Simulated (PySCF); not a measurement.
**Run report: C$_{2}$H$_{6}$Si (charge +1), geometry relaxation**

System: C$_{2}$H$_{6}$Si, charge +1, multiplicity 2.
Method: PBE0-D3(BJ)/def2-SVP geometry optimisation, gas phase (PySCF 2.14.0).

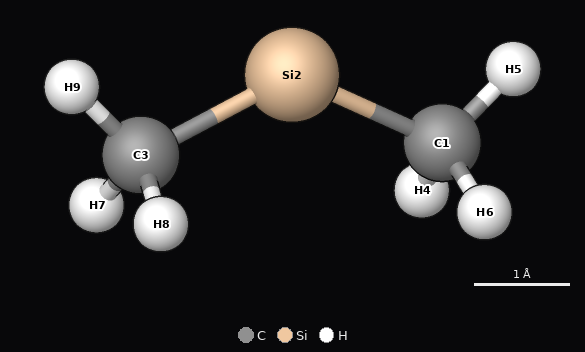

Fig. 1: The starting structure (ball-and-stick view, seen at a tilt; atoms are numbered from 1 in the order of the input).

**Input**
```
{"job": {"xc": "PBE0", "basis": "def2-SVP", "d3": "d3bj", "grid": 1, "kind": "geom"}, "charge": 1, "multiplicity": 2}
C     -1.349611    -1.191754    -1.579085
Si    -0.675333    -0.244811    -0.092259
C     -1.513205     0.300414     1.508802
H     -2.163547    -0.634765    -2.047428
H     -0.581129    -1.364396    -2.336937
H     -1.739805    -2.163285    -1.269269
H     -2.352253     0.964881     1.292850
H     -1.898591    -0.564561     2.052618
H     -0.824915     0.834666     2.168882
```

The first line tells a small driver script what to run in PySCF; the rest is the geometry in Å.

Launch command:
```bash
OMP_NUM_THREADS=1 python <driver script> task.json out
```

**The program's output**
```
step   0  E = -368.61207000  max force = 0.014478
step   1  E = -368.61590681  max force = 0.007331
step   2  E = -368.61660049  max force = 0.001566
step   3  E = -368.61671305  max force = 0.001102
step   4  E = -368.61676160  max force = 0.000590
step   5  E = -368.61676427  max force = 0.000200
optimisation converged
```

**Trajectory as extended XYZ (Å, eV, eV/Å), 6 frames, from step=0 to step=5**
```
9
Properties=species:S:1:pos:R:3:forces:R:3 step=0 energy=-10030.44533
C    -1.3496   -1.1918   -1.5791    0.3040   0.4211   0.7087
Si   -0.6753   -0.2448   -0.0923   -0.1265  -0.0311   0.0090
C    -1.5132    0.3004    1.5088    0.3772  -0.2632  -0.7445
H    -2.1635   -0.6348   -2.0474   -0.4185   0.3197  -0.0771
H    -0.5811   -1.3644   -2.3369    0.3550   0.0811  -0.0483
H    -1.7398   -2.1633   -1.2693   -0.2252  -0.3842   0.2831
H    -2.3523    0.9649    1.2929   -0.4170   0.2272  -0.2398
H    -1.8986   -0.5646    2.0526   -0.2012  -0.4682   0.1113
H    -0.8249    0.8347    2.1689    0.3523   0.0975  -0.0025
9
Properties=species:S:1:pos:R:3:forces:R:3 step=1 energy=-10030.54973
C    -1.3493   -1.1587   -1.5132    0.2473   0.1516   0.1755
Si   -0.5856   -0.2210   -0.0990   -0.3770  -0.0976   0.0274
C    -1.5055    0.2693    1.4425    0.2637  -0.0269  -0.2064
H    -2.1821   -0.5776   -1.9448   -0.0901   0.1111   0.0525
H    -0.6118   -1.3565   -2.3032    0.0604   0.0062  -0.0324
H    -1.7532   -2.1215   -1.1565   -0.0479  -0.0476   0.1383
H    -2.3591    0.9184    1.1826   -0.0827   0.0177  -0.1292
H    -1.9000   -0.6273    1.9503   -0.0329  -0.1399  -0.0486
H    -0.8517    0.8113    2.1397    0.0592   0.0254   0.0229
9
Properties=species:S:1:pos:R:3:forces:R:3 step=2 energy=-10030.56861
C    -1.3466   -1.1445   -1.4889    0.0805  -0.0058  -0.0470
Si   -0.5764   -0.2184   -0.0996   -0.0077   0.0004  -0.0006
C    -1.5001    0.2570    1.4177    0.0742   0.0386   0.0399
H    -2.1856   -0.5491   -1.8964   -0.0156   0.0119   0.0233
H    -0.6210   -1.3506   -2.2903   -0.0457  -0.0132  -0.0075
H    -1.7556   -2.0985   -1.1055   -0.0153   0.0092   0.0260
H    -2.3576    0.8953    1.1317   -0.0130  -0.0146  -0.0246
H    -1.8962   -0.6560    1.9011   -0.0117  -0.0178  -0.0228
H    -0.8594    0.8011    2.1282   -0.0458  -0.0087   0.0133
9
Properties=species:S:1:pos:R:3:forces:R:3 step=3 energy=-10030.57167
C    -1.3423   -1.1381   -1.4822    0.0051  -0.0204  -0.0397
Si   -0.5613   -0.2141   -0.1006    0.0567   0.0169  -0.0048
C    -1.4949    0.2528    1.4105    0.0007   0.0174   0.0410
H    -2.1854   -0.5362   -1.8731    0.0002  -0.0013   0.0080
H    -0.6352   -1.3550   -2.2965   -0.0291  -0.0074  -0.0022
H    -1.7562   -2.0844   -1.0838   -0.0029   0.0091   0.0018
H    -2.3552    0.8817    1.1099    0.0010  -0.0089  -0.0021
H    -1.8936   -0.6685    1.8771   -0.0022   0.0016  -0.0081
H    -0.8743    0.7981    2.1368   -0.0295  -0.0068   0.0062
9
Properties=species:S:1:pos:R:3:forces:R:3 step=4 energy=-10030.57299
C    -1.3385   -1.1312   -1.4774   -0.0253  -0.0070  -0.0011
Si   -0.5421   -0.2086   -0.1017    0.0303   0.0089  -0.0023
C    -1.4903    0.2480    1.4052   -0.0249  -0.0074   0.0044
H    -2.1847   -0.5231   -1.8523    0.0068  -0.0004  -0.0024
H    -0.6515   -1.3590   -2.3047   -0.0019  -0.0002  -0.0015
H    -1.7565   -2.0704   -1.0661    0.0058   0.0024  -0.0057
H    -2.3527    0.8680    1.0918    0.0063   0.0006   0.0046
H    -1.8907   -0.6811    1.8553    0.0053   0.0037   0.0019
H    -0.8914    0.7937    2.1480   -0.0023  -0.0007   0.0023
9
Properties=species:S:1:pos:R:3:forces:R:3 step=5 energy=-10030.57307
C    -1.3384   -1.1292   -1.4774   -0.0103  -0.0012   0.0023
Si   -0.5391   -0.2075   -0.1017    0.0066   0.0025  -0.0006
C    -1.4902    0.2459    1.4053   -0.0098  -0.0051  -0.0009
H    -2.1844   -0.5199   -1.8506    0.0031   0.0018  -0.0015
H    -0.6536   -1.3577   -2.3063    0.0009   0.0011  -0.0013
H    -1.7565   -2.0681   -1.0659    0.0030   0.0007  -0.0024
H    -2.3525    0.8657    1.0914    0.0027   0.0008   0.0017
H    -1.8899   -0.6842    1.8532    0.0031  -0.0001   0.0011
H    -0.8938    0.7913    2.1503    0.0007  -0.0004   0.0014
```

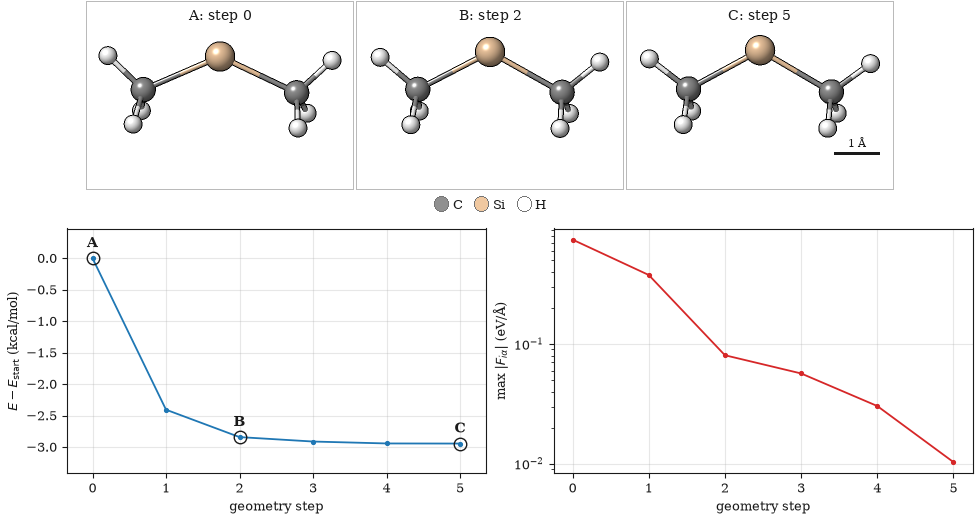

Fig. 2: Frames of the relaxation (ball-and-stick view, seen at a tilt) above the curves, on which the letters mark them (steps are counted from 0).

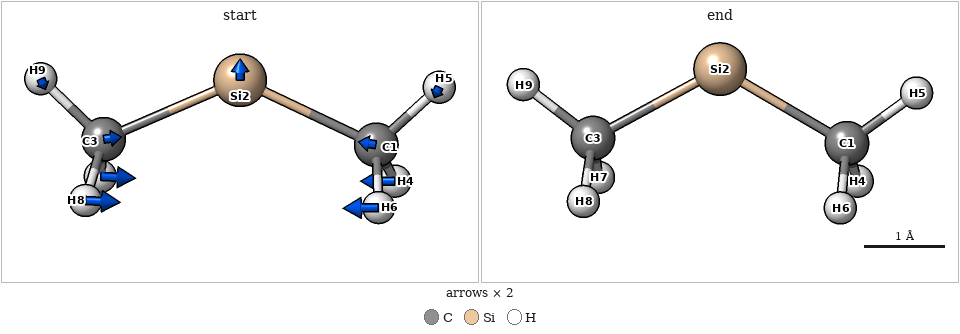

Fig. 3: Before (left) and after (right) the relaxation, at one scale (ball-and-stick view, seen at a tilt). The blue arrows give the displacements, magnified 2 times. After 5 geometry steps the energy has fallen by 2.95 kcal/mol. Largest force component: 0.74 eV/Å at the start, 0.01 eV/Å at the end. The largest moves after the best rigid fit, 0.23 Å, are those of H6, H7 and H8. By element the largest moves are H 0.23 Å, Si 0.14 Å, C 0.12 Å. Among the contacts that change: C1–Si2 1.887 → 1.839 Å, C1–H4 1.092 → 1.107 Å, C1–H5 1.093 → 1.099 Å. Among the angles that change: C1–Si2–C3 130.9° → 120.8°, Si2–C1–H4 110.4° → 108.0°, Si2–C1–H6 110.5° → 108.1°. (Atoms are counted from 1 in the order of the input.)

**Results in brief**

| quantity | value |
| --- | --- |
| outcome | converged |
| total energy | −368.616764 hartree |
| ⟨S²⟩ | 0.752 |
| point group | C2v |
| hardware | 1 CPU thread, shared host |
| wall time | 14 s |
| peak memory | 0.84 GiB |
